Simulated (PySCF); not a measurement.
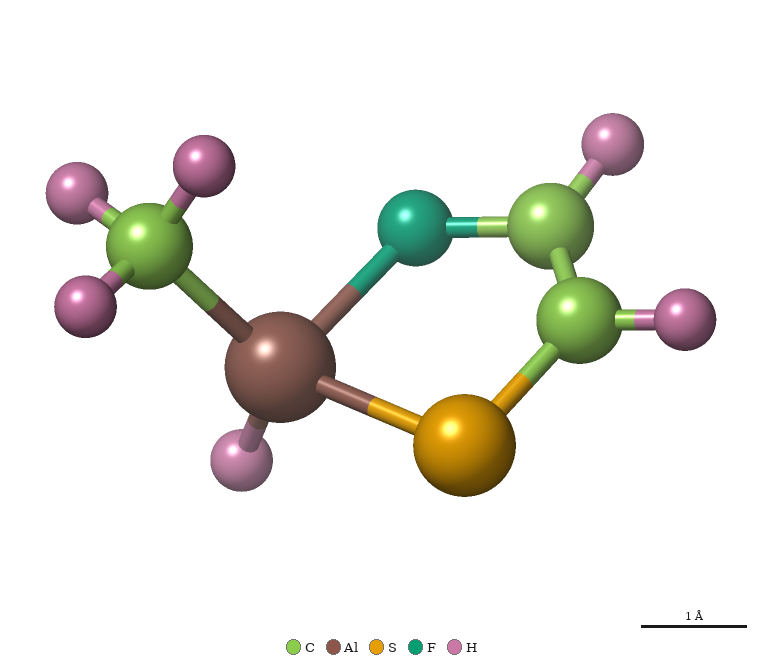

A ball-and-stick model of a molecule.

What does the picture show?

It has 12 atoms: 3 carbon, 6 hydrogen, 1 aluminium, 1 fluorine and 1 sulfur (C3H6AlFS). The point group is C1. Coordination, clear cases only: 1 C tetrahedral; 1 S bent; 2 C trigonal planar; 1 F bent.

The parts below concern this one geometry. Atoms keep their numbers from picture to picture. Computed geometry: PBE0-D3(BJ)/def2-SVP optimisation. No frequency run is at hand to confirm it as a minimum.

**Geometry**

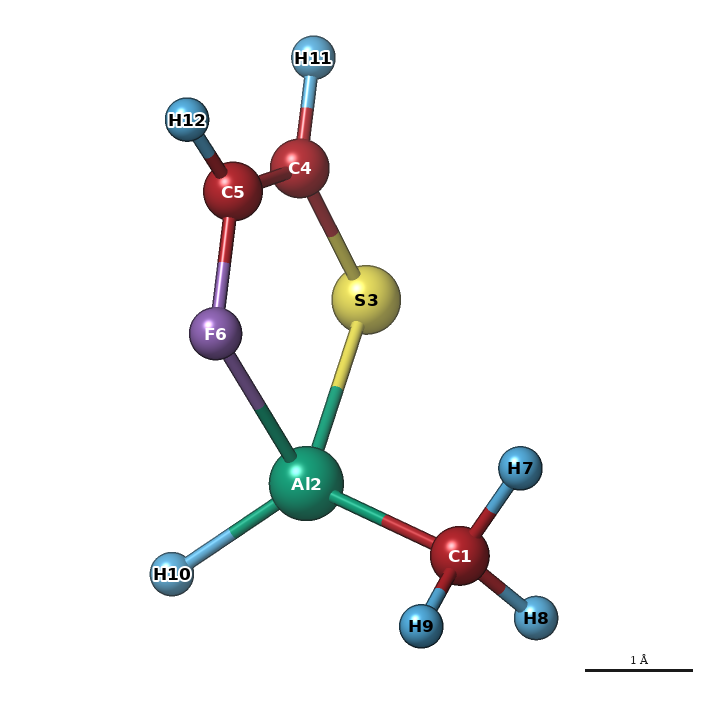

Atoms carry their numbers in the input. No frequency run is at hand to confirm it as a minimum.

Estimate the angles C1–Al2–S3, C1–Al2–F6, Al2–C1–H8, Al2–C1–H9, Al2–S3–C4, Al2–F6–C5, S3–C4–H11, C4–C5–F6, C4–C5–H12, C5–C4–H11, F6–Al2–H10, F6–C5–H12.

```csv
angle,degrees
C1–Al2–S3,115.6
C1–Al2–F6,102.2
Al2–C1–H8,110.6
Al2–C1–H9,112.7
Al2–S3–C4,94.3
Al2–F6–C5,116.4
S3–C4–H11,117.3
C4–C5–F6,117.0
C4–C5–H12,132.1
C5–C4–H11,117.3
F6–Al2–H10,101.6
F6–C5–H12,110.9
```

**Excitation**

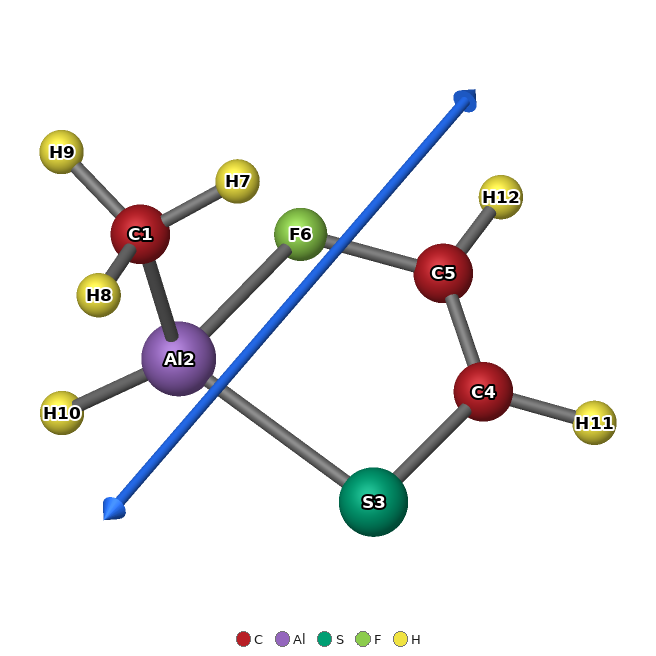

The double arrow shows the direction of the transition dipole to excited singlet state 2 (its length means nothing). No frequency run is at hand to confirm it as a minimum. Level of theory: TDDFT PBE0/def2-SVPD, vertical, gas phase, core orbitals frozen in the response (PySCF 2.14.0).

How is the transition polarised?

Nearly parallel to the Al2–F6 bond.

Where does the transition lie, and how strong is it?

5.40 eV (230 nm), oscillator strength 0.096, mainly HOMO → LUMO (weight 0.61); transition dipole 2.17 D.

**Core levels**

No frequency run is at hand to confirm it as a minimum. Method: delta-SCF UKS SCAN, pcX-2 on the ionised atom, pcseg-1 elsewhere, spin-free X2C (PySCF 2.14.0).

Give the core-electron binding energies (to vacuum; p and d levels without spin–orbit splitting) of C1 1s, Al2 1s, Al2 2p, S3 1s, S3 2p, C4 1s, C5 1s, F6 1s.

```json
{"atom": "C1", "level": "1s", "binding energy (eV)": "289.6"}
{"atom": "Al2", "level": "1s", "binding energy (eV)": "1566.9"}
{"atom": "Al2", "level": "2p", "binding energy (eV)": "80.4"}
{"atom": "S3", "level": "1s", "binding energy (eV)": "2476.6"}
{"atom": "S3", "level": "2p", "binding energy (eV)": "169.2"}
{"atom": "C4", "level": "1s", "binding energy (eV)": "291.8"}
{"atom": "C5", "level": "1s", "binding energy (eV)": "292.8"}
{"atom": "F6", "level": "1s", "binding energy (eV)": "694.4"}
```

**Polarisability**

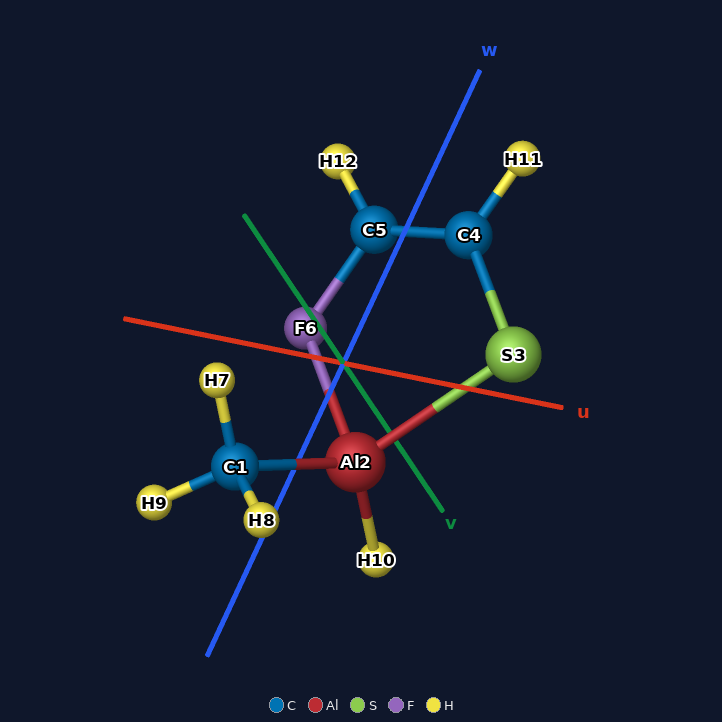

The lines u, v and w are the principal axes of the static dipole polarisability. No frequency run is at hand to confirm it as a minimum. Level of theory: PBE0/6-31+G* (PySCF 2.14.0).

Along which axis is the molecule most polarisable, and along which least?

Most along w (close to the long direction C1···C4), least along v.

Give the three principal values.

u 82.8, v 66.9, w 86.1 bohr³; mean 78.6, anisotropy 17.9 bohr³.

Run times: 4 timed runs behind this (inputs of 12 atoms) took 16 s to 2.1 min of wall time each, on one thread of Arm Neoverse V1. Among them: TDDFT PBE0/6-31+G*, 16 s; TDDFT PBE0/def2-SVPD, 47 s; PBE0-D3(BJ)/def2-SVP geometry optimisation, 2.1 min. This isn't a like-for-like benchmark. The hosts were shared with other jobs, which can slow a run.
